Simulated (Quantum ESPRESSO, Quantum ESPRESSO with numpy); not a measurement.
# InP (4H polytype, cell built by hand): Seebeck coefficient, 600 K against p-type doping, fitted and tested on a withheld row

System: InP (4H polytype, cell built by hand), 4 In and 4 P in the cell, space group P6_3mc. Cell as run: a = 4.139, b = 4.139, c = 13.544 Å, angles 90.0, 90.0, 120.0°, 8 atoms. From the study “Carriers in InP (4H polytype, cell built by hand)”.

Method: DFT PBEsol, scalar-relativistic, plane waves, GBRV ultrasoft pseudopotentials (Quantum ESPRESSO 7.5). Settings shared by all rows: cutoff 40 Ry. Semilocal functionals usually give gaps that are too small, and light masses that are too light along with them. Spin–orbit coupling is left out, which can shift and split bands of the heavier elements. The cell was built by hand with ideal stacking and relaxed free-standing, without a substrate.

Mean of the diagonal.

The table, with one value held back:

```
p-type doping (cm⁻³)  Seebeck coefficient, 600 K (μV/K)
            1.000e17                              297.9
            1.000e18                              595.5
            3.000e18                              508.5
            1.000e19                              406.1
            3.000e19                                  ?
            1.000e20                              214.7
            3.000e20                              135.3
            1.000e21                               69.3
```

**Question.** Fit the rows given and predict the Seebeck coefficient, 600 K at p-type doping = 3.000e19 cm⁻³.

**Law.** For a non-degenerate semiconductor the Seebeck coefficient moves by (k/e) ln 10 = 198 μV/K for each decade of carriers, a straight line in log10 n. Only rows with |S| over 200 μV/K (a picked bound, near the onset of degeneracy) and past any maximum of |S| are used. In symbols, S = c0 + c1 log10 n, with Seebeck coefficient, 600 K in μV/K.

**Fit.** Least squares on 3 rows: the means are 19.159 for log10 n and 376.433 for the value; the sums about the means are Sxx = 1.19769 and Sxy = -230.804. So c1 = Sxy/Sxx = -192.708 and c0 = 376.433 − c1 × 19.159 = 4068.53.

```
p-type doping (cm⁻³)  log10 n  computed     fit  computed − fit
            3.000e18   18.477     508.5  507.86            0.64
            1.000e19       19     406.1  407.08           -0.98
            1.000e20       20     214.7  214.37            0.33
```

The slope is -193 μV/K a decade, 97 % of the non-degenerate 198.

**Prediction.** At p-type doping = 3.000e19 cm⁻³, log10 n = 19.477, so the law predicts 315.16 μV/K. The computed value is 313.0 μV/K, 2.16 below the prediction (0.7 % of it). The row lies between fitted rows, so this is an interpolation.

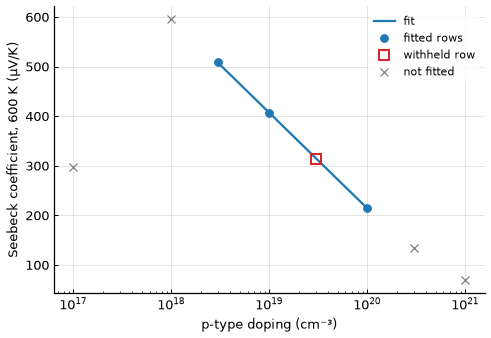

The rows, the fitted law and the withheld row.

Wall times in the study that this comes from, which may hold more runs than are used here (Quantum ESPRESSO's pw.x, PBEsol, InP, 8 atoms, cutoff 40 Ry), all on 4 MPI ranks of Arm Neoverse V2, shared host:

| run | k-mesh | dense mesh | runs | wall time |
| --- | --- | --- | --- | --- |
| SCF | 6×6×2 | – | 2 | 24 to 35 s each |
| cell relaxation | 6×6×2 | – | 1 | 4.4 min |
| states at fixed density | 18×18×4 | 18×18×4 | 1 | 2.9 min |
| bands at fixed density | – | – | 2 | 1.9 to 3.9 min each |

Each time is that of one step. Some steps read the files of earlier runs, which need not all be listed here.

[Launcher and loader lines and one remark on files are left out of these logs.]

[Logs are printed without paths, hosts, clocks, repeated set-up lines and the standing remarks that a program may print on its own settings, such as how far it seeks lower states.]

[Hosts, paths, dates, database ids (printed as entryN), source tags and the programs' standing remarks are cut or masked in the printed files.]
